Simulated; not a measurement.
**SiC/MgB2: a contact from a semiconductor to a metal**

Wanted: barrier heights, local density of states and T(E) for SiC/MgB2. The semiconductor is SiC zinc blende(111), undoped, with its far face capped by hydrogen, and the metal is MgB2 AlB2(0001), in direct contact. After relaxation the nearest pair at the metal is B–Si at 2.68 Å, at a slant, too long for a bond. The common net has a side of 3.097 Å, which strains the semiconductor by +0.0 % and the metal by +0.9 %, against typed lattice constants near PBE's. The first steps treat the bulk crystals alone.

Main program and level: unnamed code; PBE DFT, plane waves, PAW files, in the first sound run; inputs show where later runs differ.

### Step 1. The starting structure

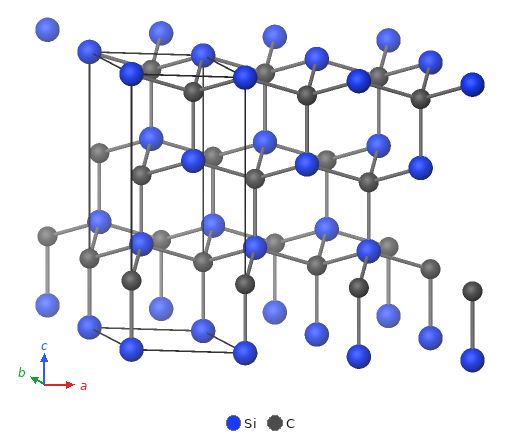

The cell as given, slightly off an axis (silicon blue, carbon dark grey). 3×2×1 cells are drawn. Bonds to atoms that aren't drawn are left out. Some periodic images of atoms are drawn too.

Coordinates:

```cif
data_structure
_symmetry_space_group_name_H-M 'F-43m'
_symmetry_Int_Tables_number 216
_cell_length_a 4.3799
_cell_length_b 4.3799
_cell_length_c 4.3799
_cell_angle_alpha 90.000
_cell_angle_beta 90.000
_cell_angle_gamma 90.000
_cell_volume 84.02
loop_
_atom_site_label
_atom_site_type_symbol
_atom_site_symmetry_multiplicity
_atom_site_Wyckoff_symbol
_atom_site_fract_x
_atom_site_fract_y
_atom_site_fract_z
_atom_site_occupancy
Si1 Si 4 a 0.00000 0.00000 0.00000 1
C1 C 4 c 0.25000 0.25000 0.25000 1
```

### Step 2. The strained electrode, 6 atoms, electrode SiC zinc blende(111)

The electrode is held to the junction's net and relaxed along the normal; its spacing is used for the ideal lead layers.

The input, input.yaml:

```yaml
crystal:
  lattice:
    - [3.097, 0.0, 0.0]
    - [-1.5485, 2.6820806755, 0.0]
    - [0.0, 0.0, 7.5866014998]
  atoms:
    - { symbol: Si, position: [0.0, 0.0, 0.0] }
    - { symbol: C, position: [0.0, 0.0, 0.25] }
    - { symbol: Si, position: [0.3333333333, 0.6666666667, 0.3333333333] }
    - { symbol: C, position: [0.3333333333, 0.6666666667, 0.5833333333] }
    - { symbol: Si, position: [0.6666666667, 0.3333333333, 0.6666666667] }
    - { symbol: C, position: [0.6666666667, 0.3333333333, 0.9166666667] }
kpoints:
  mp_grid: { grid: [12, 12, 4] }
scf:
  occupations: { method: fermi_dirac, width: 0.1 }
  max_iter: 150
hamiltonian:
  xc: pbe
relax:
  f_tol: 0.01
  max_steps: 40
  cell: { fix: [a, b, angles] }
```

Run with:

```bash
dft run input.yaml --threads 4 --pin off --max-ram 10240MiB --backend cpu --events-out ev --progress --plain --runs-dir out
```

Numbers of over 12 decimals in the logs are rounded to 6 here.

Output:

```text
Engine: dft, aarch64-unknown-linux-gnu
Pseudopotentials: kind: paw
Pseudopotential: Si, paw, valence charge 4, recommended cutoff 420 eV (normal), Si.paw
Pseudopotential: C, paw, valence charge 4, recommended cutoff 420 eV (normal), C.paw
Functional definition: PBE
  parameter kappa = 0.804
  parameter beta = 0.066725
  exchange = pbe_x(kappa = kappa, mu = beta*pi^2/3)
  correlation = pbe_c(beta = beta)
Crystal: 6 atoms, lattice volume = 63.017 Å³
Basis set: ecut = 420 eV, 1225 PW (Γ), exchange–correlation on 48×48×108 points (8 copies of the dense FFT grid, shifted against one another)
Bands: 18, of which v1, the nominal top of the filled ones, is band 12 counted from 1 (11 counted from 0)
Symmetry: 18 space group operations
Space group: R3m (ITA 160), of the structure as read, at distance tolerance 4.0e-5 Å
k-points: 69 of 576 (time reversal used)
Non-local potential: Si, projectors of the file, l = 0: 2, l = 1: 2, l = 2: 2
Non-local potential: C, projectors of the file, l = 0: 2, l = 1: 2, l = 2: 1
PAW form: soft (Blöchl's): semilocal exchange-correlation on the pseudo side does not see the compensation charge
PAW one-centre angular grid: Si, 110 points (default); XC on 64 Gauss nodes
PAW one-centre angular grid: C, 110 points (default); XC on 64 Gauss nodes
Initial density: superposition of atomic densities (neutral atoms: chi_scale 0, normalization atom), corrected by the library's trained network
Initial wavefunctions: pseudopotential atomic-orbital guess
Functional: x = pbe(κ = 0.804, μ = 0.219515), c = pbe(β = 0.066725)
SCF iter   1: F=—  HF=-2661.480583 eV  |F-HF|=—  |Δ(HF+E_count)|=         —  Δρ=2.38e-3  dr2=3.80e-3  ethr=1.77e-3  ⟨swp⟩=5.7  Hψ=7146  notcnv=0
preconditioner: auto → none  [insulator: Δε(μ)=1.348 eV  Ē_g=11.854 eV  σ=0.100 eV  W_gap=1.00  n_scr=4 (ndim 8)  ℏωp=22.9 eV  f_vac=0.000  D(μ)=0.00/eV (n_scr^D=0)  ε∞_Penn≈4.7]
SCF iter   2: F=—  HF=-2661.480514 eV  |F-HF|=—  |Δ(HF+E_count)|=   6.86e-5  Δρ=5.54e-4  dr2=5.85e-5  ethr=1.58e-5  ⟨swp⟩=2.3  Hψ=2590  notcnv=0
SCF iter   3: F=—  HF=-2661.480679 eV  |F-HF|=—  |Δ(HF+E_count)|=   1.65e-4  Δρ=2.58e-4  dr2=1.20e-5  ethr=2.44e-7  ⟨swp⟩=2.8  Hψ=1980  notcnv=0
iter 4 did not close the SCF: its close was put off for the readings that it lacked (scf_convergence_deferred on its scf_iter line)
SCF iter   4: F=-2661.480725 eV  HF=-2661.480725 eV  |F-HF|=1.88e-7  |Δ(HF+E_count)|=   4.61e-5  Δρ=1.36e-5  dr2=5.17e-8  ethr=5.01e-8  ⟨swp⟩=2.0  Hψ=1946  notcnv=0
iter 5 did not close the SCF: its close was put off for the readings that it lacked (scf_convergence_deferred on its scf_iter line)
SCF iter   5: F=-2661.480725 eV  HF=-2661.480725 eV  |F-HF|=7.41e-10  |Δ(HF+E_count)|=   2.12e-7  Δρ=1.49e-6  dr2=9.24e-10  ethr=2.16e-10  ⟨swp⟩=2.0  Hψ=1968  notcnv=0
SCF iter   6: F=-2661.480725 eV  HF=-2661.480725 eV  |F-HF|=3.09e-11  |Δ(HF+E_count)|=  8.72e-10  Δρ=2.40e-7  dr2=2.16e-11  ethr=3.85e-12  ⟨swp⟩=1.4  Hψ=3467  notcnv=0
SCF 1 converged in 6 iterations: F = -2661.480725 eV  dr2 = 2.16e-11
  greatest PAW one-centre occupation: 0.643 electrons in one spin orbital (limit 2), on the C atom at site 5 (counted from 0), in its partial waves of l = 0
relax step   1: F+E_penalty+E_count = -2661.48072521 eV  Δ(F+E_penalty+E_count) = +0.000e0 eV  max|allowed force component| = 6.019e-4 eV/Å  Δτ_max = 0.0000 Å  P = -0.028 GPa  Ω = 63.017 Å³  fix = [a, b, alpha, beta, gamma]  reactions: a -0.015, b -0.015 GPa  (6 SCF iters, dr2 threshold 1.00e-7 eV, accepted)
Crystal: 6 atoms, lattice volume = 63.013 Å³
Initial density: handed on by an earlier stage of this run
Initial wavefunctions: those handed on with the density
iter 1 solved again at ethr=1.37e-9 eV; its pass at ethr=3.10e-3 eV (dr2=3.29e-7 eV) is discarded
SCF iter   1: F=—  HF=-2661.480711 eV  |F-HF|=—  |Δ(HF+E_count)|=         —  Δρ=2.20e-5  dr2=3.34e-7  ethr=1.37e-9  ⟨swp⟩=2.7  Hψ=6870  notcnv=0
preconditioner: auto → none  [insulator: Δε(μ)=1.373 eV  Ē_g=11.864 eV  σ=0.100 eV  W_gap=1.00  n_scr=4 (ndim 8)  ℏωp=22.9 eV  f_vac=0.000  D(μ)=0.00/eV (n_scr^D=0)  ε∞_Penn≈4.7]
SCF iter   2: F=—  HF=-2661.480735 eV  |F-HF|=—  |Δ(HF+E_count)|=   2.39e-5  Δρ=5.92e-6  dr2=1.72e-8  ethr=1.37e-9  ⟨swp⟩=2.0  Hψ=2070  notcnv=0
iter 3 did not close the SCF: its close was put off for the readings that it lacked (scf_convergence_deferred on its scf_iter line)
SCF iter   3: F=-2661.480735 eV  HF=-2661.480735 eV  |F-HF|=8.64e-11  |Δ(HF+E_count)|=   4.45e-9  Δρ=1.91e-6  dr2=1.30e-9  ethr=7.19e-11  ⟨swp⟩=2.1  Hψ=2054  notcnv=0
iter 4 did not close the SCF: its close was put off for the readings that it lacked (scf_convergence_deferred on its scf_iter line)
SCF iter   4: F=-2661.480735 eV  HF=-2661.480735 eV  |F-HF|=1.64e-11  |Δ(HF+E_count)|=  2.50e-11  Δρ=3.09e-7  dr2=2.37e-11  ethr=5.40e-12  ⟨swp⟩=2.0  Hψ=2072  notcnv=0
iter 5 did not close the SCF: its close was put off for the readings that it lacked (scf_convergence_deferred on its scf_iter line)
SCF iter   5: F=-2661.480735 eV  HF=-2661.480735 eV  |F-HF|=9.09e-13  |Δ(HF+E_count)|=  1.86e-11  Δρ=2.91e-8  dr2=3.26e-13  ethr=1.00e-12  ⟨swp⟩=1.0  Hψ=1242  notcnv=0
iter 6 did not close the SCF: its close was put off for the readings that it lacked (scf_convergence_deferred on its scf_iter line)
SCF iter   6: F=-2661.480735 eV  HF=-2661.480735 eV  |F-HF|=4.55e-13  |Δ(HF+E_count)|=  4.55e-13  Δρ=5.73e-9  dr2=1.10e-14  ethr=1.00e-12  ⟨swp⟩=1.0  Hψ=1242  notcnv=0
SCF iter   7: F=-2661.480735 eV  HF=-2661.480735 eV  |F-HF|=0.00e0  |Δ(HF+E_count)|=  1.36e-12  Δρ=1.24e-9  dr2=7.56e-16  ethr=1.00e-12  ⟨swp⟩=1.0  Hψ=2760  notcnv=0
SCF 2 converged in 7 iterations: F = -2661.480735 eV  dr2 = 7.56e-16
relax step   2: F+E_penalty+E_count = -2661.48073472 eV  Δ(F+E_penalty+E_count) = -9.504e-6 eV  max|allowed force component| = 1.022e-3 eV/Å  Δτ_max = 0.0000 Å  P = -0.011 GPa  Ω = 63.013 Å³  energy of the carried Pulay correction = +8.637e-6 eV  fix = [a, b, alpha, beta, gamma]  reactions: a -0.010, b -0.010 GPa  (7 SCF iters, dr2 threshold 7.10e-9 eV, accepted)
Initial wavefunctions: pseudopotential atomic-orbital guess (no wavefunctions were taken with the density)
iter 1 solved again at ethr=7.88e-8 eV; its pass at ethr=3.10e-3 eV (dr2=1.89e-5 eV) is discarded
SCF iter   1: F=—  HF=-2661.480711 eV  |F-HF|=—  |Δ(HF+E_count)|=         —  Δρ=4.10e-6  dr2=4.73e-9  ethr=7.88e-8  ⟨swp⟩=3.0  Hψ=10492  notcnv=0
eigensolver tolerance schedule: the retry pair's looser diagonalisation over-reported the residual by 3996.91 of it (diagonalisation noise at 0.11 of the residual, at the tolerance the schedule requests for it); recorded, not acted on — ethr = c·dr2/N_el stays at c = 1.0e-1
SCF iter   2: F=—  HF=-2661.480735 eV  |F-HF|=—  |Δ(HF+E_count)|=   2.40e-5  Δρ=2.24e-6  dr2=1.79e-9  ethr=1.97e-11  ⟨swp⟩=3.0  Hψ=2815  notcnv=0
SCF iter   3: F=—  HF=-2661.480735 eV  |F-HF|=—  |Δ(HF+E_count)|=  2.13e-10  Δρ=1.44e-6  dr2=6.54e-10  ethr=7.44e-12  ⟨swp⟩=1.0  Hψ=1242  notcnv=0
SCF iter   4: F=—  HF=-2661.480735 eV  |F-HF|=—  |Δ(HF+E_count)|=  4.27e-11  Δρ=9.20e-7  dr2=2.44e-10  ethr=2.73e-12  ⟨swp⟩=1.0  Hψ=1242  notcnv=0
SCF iter   5: F=—  HF=-2661.480735 eV  |F-HF|=—  |Δ(HF+E_count)|=  1.82e-12  Δρ=7.00e-7  dr2=1.37e-10  ethr=1.02e-12  ⟨swp⟩=1.0  Hψ=1242  notcnv=0
SCF iter   6: F=—  HF=-2661.480735 eV  |F-HF|=—  |Δ(HF+E_count)|=  9.09e-13  Δρ=5.39e-7  dr2=8.16e-11  ethr=1.00e-12  ⟨swp⟩=1.0  Hψ=1242  notcnv=0
iter 7 did not close the SCF: its close was put off for the readings that it lacked (scf_convergence_deferred on its scf_iter line)
SCF iter   7: F=-2661.480735 eV  HF=-2661.480735 eV  |F-HF|=1.82e-12  |Δ(HF+E_count)|=  9.09e-13  Δρ=2.86e-7  dr2=2.31e-11  ethr=1.00e-12  ⟨swp⟩=1.0  Hψ=1242  notcnv=0
iter 8 did not close the SCF: its close was put off for the readings that it lacked (scf_convergence_deferred on its scf_iter line)
SCF iter   8: F=-2661.480735 eV  HF=-2661.480735 eV  |F-HF|=4.55e-13  |Δ(HF+E_count)|=  9.09e-13  Δρ=1.04e-7  dr2=3.04e-12  ethr=1.00e-12  ⟨swp⟩=1.0  Hψ=1242  notcnv=0
iter 9 did not close the SCF: its close was put off for the readings that it lacked (scf_convergence_deferred on its scf_iter line)
SCF iter   9: F=-2661.480735 eV  HF=-2661.480735 eV  |F-HF|=4.55e-13  |Δ(HF+E_count)|=  9.09e-13  Δρ=3.64e-8  dr2=3.63e-13  ethr=1.00e-12  ⟨swp⟩=1.0  Hψ=1242  notcnv=0
iter 10 did not close the SCF: its close was put off for the readings that it lacked (scf_convergence_deferred on its scf_iter line)
SCF iter  10: F=-2661.480735 eV  HF=-2661.480735 eV  |F-HF|=1.36e-12  |Δ(HF+E_count)|=  4.55e-13  Δρ=3.81e-10  dr2=8.67e-17  ethr=1.00e-12  ⟨swp⟩=1.0  Hψ=1242  notcnv=0
SCF iter  11: F=-2661.480735 eV  HF=-2661.480735 eV  |F-HF|=9.09e-13  |Δ(HF+E_count)|=  9.09e-13  Δρ=4.02e-10  dr2=8.26e-17  ethr=1.00e-12  ⟨swp⟩=1.0  Hψ=2766  notcnv=0
SCF 3 converged in 11 iterations: F = -2661.480735 eV  dr2 = 8.26e-17
relax step   3: F+E_penalty+E_count = -2661.48073472 eV  Δ(F+E_penalty+E_count) = +2.274e-12 eV  max|allowed force component| = 1.022e-3 eV/Å  Δτ_max = 0.0000 Å  P = -0.012 GPa  Ω = 63.013 Å³  fix = [a, b, alpha, beta, gamma]  reactions: a -0.011, b -0.011 GPa  stress off target by 1.37e-2 GPa on what of the cell is left free  SCF on the basis re-selected at this cell (its energy is not comparable with the rows above)  (11 SCF iters)
basis re-selected at this cell: Δ(F+E_penalty+E_count) = +2.274e-12 eV, ΔP = -0.000 GPa vs the last step (what re-selecting the basis moved, of the pressure what is left beyond the Pulay correction that the steps carried, after the strain that the cell walked since its last selection, with what the two solves' SCF thresholds leave and, on support functions, any second-order correction that the steps lacked; it is no  [...]
SCF converged after 11 iterations
Free energy (F): -2661.480735 eV
Harris-Foulkes:  -2661.480735 eV  (|F-HF|=9.09e-13)
Internal energy: -2661.480680 eV  (E = F + TS)
E sigma→0 (E₀):  -2661.480708 eV
Entropy (-TS):   -0.000054 eV (-0.009 meV/atom)
Fermi energy:    10.071551 eV
--- Per-component energies (eV) ---
  E_band       = 82.509951
  E_kinetic    = 404.742827
  E_local      = -315.956988  (includes V_loc(G=0)·N_el)
  E_nonlocal   = 154.990211
  E_hartree    = 96.611039
  E_xc         = -315.708293
  E_vxc        = -327.066085  (∫ρ·V_xc dr)
  E_paw        = -1836.062422  (= ΣΔE_a)
  E_vpaw       = -27.422126  (= ΣTr[D̂ρ^β])
  E_aug_tail   = 0.000034  (compensation charges beyond the density's cutoff)
  E_ewald      = -850.097088
  E_smearing   = -0.000054  (= −TS)
  E_closure    = 0.000000  (closes the sum)
  Σ components = -2661.480735   (vs F -2661.480735, Δ=0.00e0)
--- Forces (eV/Å), atoms counted from 1 ---
  atom   1  Si    -0.00000000     0.00000000     0.00102225
  atom   2  C      0.00000000    -0.00000000    -0.00102214
  atom   3  Si    -0.00000000     0.00000000     0.00102225
  atom   4  C      0.00000000    -0.00000000    -0.00102214
  atom   5  Si    -0.00000000     0.00000000     0.00102225
  atom   6  C      0.00000000    -0.00000000    -0.00102214
  max |Σ_I F_I| component: 3.54e-7 eV/Å
--- Stress (GPa, compression-positive) ---
       -0.010601       0.000000      -0.000000
        0.000000      -0.010601      -0.000000
       -0.000000      -0.000000      -0.013740
  P = ⅓ Tr σ = -0.0116 GPa (-0.116 kbar)
--- Relaxed structure (2 steps of the walk, 2 accepted, 1 SCFs on fresh bases) ---
  F+E_penalty+E_count = -2661.48073472 eV   max|allowed force component| = 1.022e-3 eV/Å   (the final SCF, on the basis selected at the relaxed cell)
  cell:  # Å, volume = 63.0125 Å³
    - [3.097000, 0, 0]
    - [-1.548500, 2.682081, 0]
    - [0, 0, 7.586017]
  atoms:
    - { symbol: Si, position: [0, 0, -3.873759538431512e-6] }
    - { symbol: C, position: [0, 0, 0.250004] }
    - { symbol: Si, position: [0.333333, 0.666667, 0.333329] }
    - { symbol: C, position: [0.333333, 0.666667, 0.583337] }
    - { symbol: Si, position: [0.666667, 0.333333, 0.666663] }
    - { symbol: C, position: [0.666667, 0.333333, 0.916671] }
```

It took 5.9 s on 4 threads of Arm Neoverse V2, shared host; peak memory 0.42 GiB.

Little changed from the start: no atom moved by 0.005 Å and no cell edge by 0.1 %.

Numbers from this step:

* free energy: -2661.4807 eV
* Fermi energy: 10.07 eV
* pressure: -0.01165 GPa

### Step 3. The strained electrode, 3 atoms, electrode MgB2 AlB2(0001)

System of this step: MgB2. It takes space group P6/mmm (No. 191, hexagonal). Conventional cell: a = 3.097 Å, b = 3.097 Å, c = 3.508 Å, α = 90.00°, β = 90.00°, γ = 120.00°. Mg has 12 B at 2.50 Å nearest. Nearest to B lie 3 B at 1.79 Å and 6 Mg at 2.50 Å. Farther neighbours are not listed.

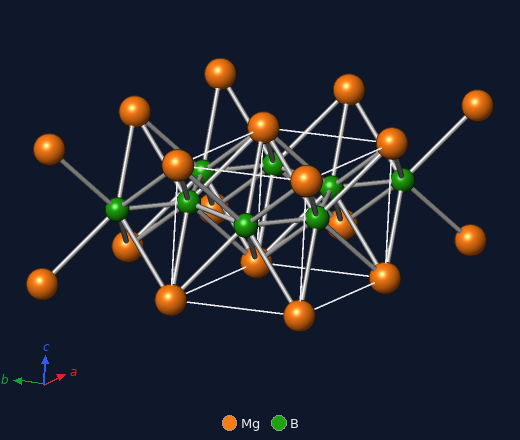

The cell of this step (magnesium orange, boron green). 2×2×1 cells are drawn. Some periodic images of atoms are drawn too.

The electrode is held to the junction's net and relaxed along the normal; its spacing is used for the ideal lead layers.

input.yaml, the sections that differ from step 2:

```yaml
crystal:
  lattice:
    - [3.097, 0.0, 0.0]
    - [-1.5485, 2.6820806755, 0.0]
    - [0.0, 0.0, 3.5082680782]
  atoms:
    - { symbol: Mg, position: [0.0, 0.0, 0.0] }
    - { symbol: B, position: [0.3333333333, 0.6666666667, 0.5] }
    - { symbol: B, position: [0.6666666667, 0.3333333333, 0.5] }
kpoints:
  mp_grid: { grid: [12, 12, 9] }
# scf, hamiltonian, relax: as in step 2
```

Output:

```text
[...]
Crystal: 3 atoms, lattice volume = 29.141 Å³
Basis set: ecut = 420 eV, 563 PW (Γ), exchange–correlation on 48×48×48 points (8 copies of the dense FFT grid, shifted against one another)
Bands: 12, of which v1, the nominal top of the filled ones, is band 8 counted from 1 (7 counted from 0)
Symmetry: 24 space group operations
[...]
k-points: 95 of 1296
[...]
SCF iter   1: F=—  HF=-2236.030635 eV  |F-HF|=—  |Δ(HF+E_count)|=         —  Δρ=1.15e-3  dr2=2.32e-4  ethr=1.77e-3  ⟨swp⟩=5.0  Hψ=6020  notcnv=0
[...]
SCF iter   6: F=-2236.031486 eV  HF=-2236.031486 eV  |F-HF|=1.87e-8  |Δ(HF+E_count)|=   1.10e-7  Δρ=9.42e-6  dr2=1.14e-8  ethr=6.25e-10  ⟨swp⟩=4.0  Hψ=3736  notcnv=0
SCF 1 converged in 6 iterations: F = -2236.031486 eV  dr2 = 1.14e-8
[...]
relax step   1: F+E_penalty+E_count = -2236.03148586 eV  Δ(F+E_penalty+E_count) = +0.000e0 eV  max|allowed force component| = 1.943e-16 eV/Å  Δτ_max = 0.0000 Å  P = -1.873 GPa  Ω = 29.141 Å³  fix = [a, b, alpha, beta, gamma]  reactions: a -3.032, b -3.032 GPa  (6 SCF iters, dr2 threshold 1.00e-7 eV, accepted)
Crystal: 3 atoms, lattice volume = 29.187 Å³
[...]
SCF iter   2: F=-2236.031508 eV  HF=-2236.031508 eV  |F-HF|=9.10e-8  |Δ(HF+E_count)|=   2.05e-5  Δρ=3.60e-5  dr2=1.77e-7  ethr=1.87e-9  ⟨swp⟩=3.6  Hψ=4404  notcnv=0
SCF 2 converged in 2 iterations: F = -2236.031508 eV  dr2 = 1.77e-7
relax step   2: F+E_penalty+E_count = -2236.03150784 eV  Δ(F+E_penalty+E_count) = -2.198e-5 eV  max|allowed force component| = 2.660e-16 eV/Å  Δτ_max = 0.0000 Å  P = -2.040 GPa  Ω = 29.187 Å³  energy of the carried Pulay correction = -4.604e-5 eV  fix = [a, b, alpha, beta, gamma]  reactions: a -3.076, b -3.076 GPa  (2 SCF iters, dr2 threshold 3.00e-7 eV, accepted)
[...]
SCF iter   5: F=-2236.031558 eV  HF=-2236.031558 eV  |F-HF|=1.82e-12  |Δ(HF+E_count)|=  8.28e-11  Δρ=1.09e-7  dr2=1.32e-12  ethr=1.00e-12  ⟨swp⟩=5.5  Hψ=4479  notcnv=0
SCF 3 converged in 5 iterations: F = -2236.031558 eV  dr2 = 1.32e-12
relax step   3: F+E_penalty+E_count = -2236.03155826 eV  Δ(F+E_penalty+E_count) = -5.042e-5 eV  max|allowed force component| = 2.660e-16 eV/Å  Δτ_max = 0.0000 Å  P = -2.039 GPa  Ω = 29.187 Å³  fix = [a, b, alpha, beta, gamma]  reactions: a -3.076, b -3.076 GPa  stress off target by 3.61e-2 GPa on what of the cell is left free  SCF on the basis re-selected at this cell (its energy is not comparable with the rows above)  (5 SCF iters)
basis re-selected at this cell: Δ(F+E_penalty+E_count) = -5.042e-5 eV, ΔP = +0.001 GPa vs the last step (what re-selecting the basis moved, of the pressure what is left beyond the Pulay correction that the steps carried, after the strain that the cell walked since its last selection, with what the two solves' SCF thresholds leave and, on support functions, any second-order correction that the steps lacked; it is no m [...]
SCF converged after 5 iterations
Free energy (F): -2236.031558 eV
[...]
Internal energy: -2236.010848 eV  (E = F + TS)
E sigma→0 (E₀):  -2236.021203 eV
Entropy (-TS):   -0.020710 eV (-6.903 meV/atom)
Fermi energy:    9.130030 eV
[...]
--- Stress (GPa, compression-positive) ---
       -3.076475      -0.000000       0.000000
       -0.000000      -3.076475       0.000000
        0.000000       0.000000       0.036094
  P = ⅓ Tr σ = -2.0390 GPa (-20.390 kbar)
--- Relaxed structure (2 steps of the walk, 2 accepted, 1 SCFs on fresh bases) ---
[...]
cell:  # Å, volume = 29.1868 Å³
    - [3.097000, 0, 0]
    - [-1.548500, 2.682081, 0]
    - [0, 0, 3.513765]
  atoms:
    - { symbol: Mg, position: [0, 0, 0] }
    - { symbol: B, position: [0.333333, 0.666667, 0.5] }
    - { symbol: B, position: [0.666667, 0.333333, 0.5] }
```

The job ended after 1.3 s (4 threads; peak memory 0.31 GiB; 4.2 s of CPU time).

Relaxation path:

```
step  energy less that of the first step (eV)  largest force component (eV/Å)  pressure (GPa)  volume (Å³)
   1                                   0.0000                          0.0000           -1.87        29.14
   2                                   0.0000                          0.0000           -2.04        29.19
  3*                                  -0.0001                          0.0000           -2.04        29.19
```

Relaxation steps marked * repeat the geometry before them on a plane-wave basis chosen anew for their cell, so energy and pressure can jump there.

Forces are held to the 24 operations that the run works with; a distortion that breaks them can't arise in this run.

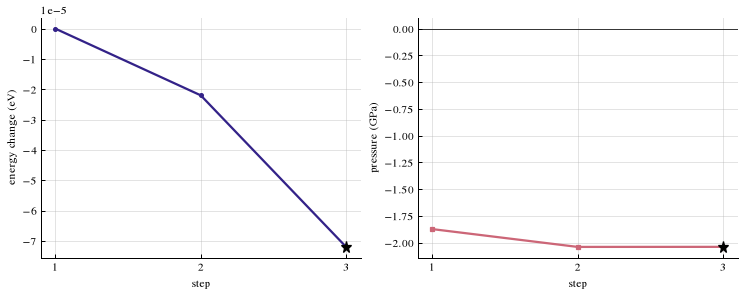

Energy and pressure along the relaxation. Stars mark steps on a basis chosen anew.

```
conventional cell, symmetrised  before  after  change
                         a (Å)   3.097  3.097  -0.0 %
                         b (Å)   3.097  3.097  -0.0 %
                         c (Å)   3.508  3.514  +0.2 %
              volume (Å³/atom)    9.71   9.73  +0.2 %
```

The relaxed structure:

```cif
data_structure
_symmetry_space_group_name_H-M 'P 1'
_symmetry_Int_Tables_number 1
_cell_length_a 3.0970
_cell_length_b 3.0970
_cell_length_c 3.5138
_cell_angle_alpha 90.000
_cell_angle_beta 90.000
_cell_angle_gamma 120.000
_cell_volume 29.19
loop_
_atom_site_label
_atom_site_type_symbol
_atom_site_fract_x
_atom_site_fract_y
_atom_site_fract_z
_atom_site_occupancy
Mg1 Mg 0.00000 0.00000 0.00000 1
B2 B 0.33333 0.66667 0.50000 1
B3 B 0.66667 0.33333 0.50000 1
```

Numbers from this step:

| Quantity | Value |
| --- | --- |
| free energy | -2236.0316 eV |
| Fermi energy | 9.130 eV |
| pressure | -2.039 GPa |

[end of part 1 of 5]

[Logs are printed without paths, hosts, clocks, repeated set-up lines and the standing remarks that a program may print on its own settings, such as how far it seeks lower states.]

[Hosts, paths, dates, database ids (printed as entryN), source tags and the programs' standing remarks are cut or masked in the printed files.]
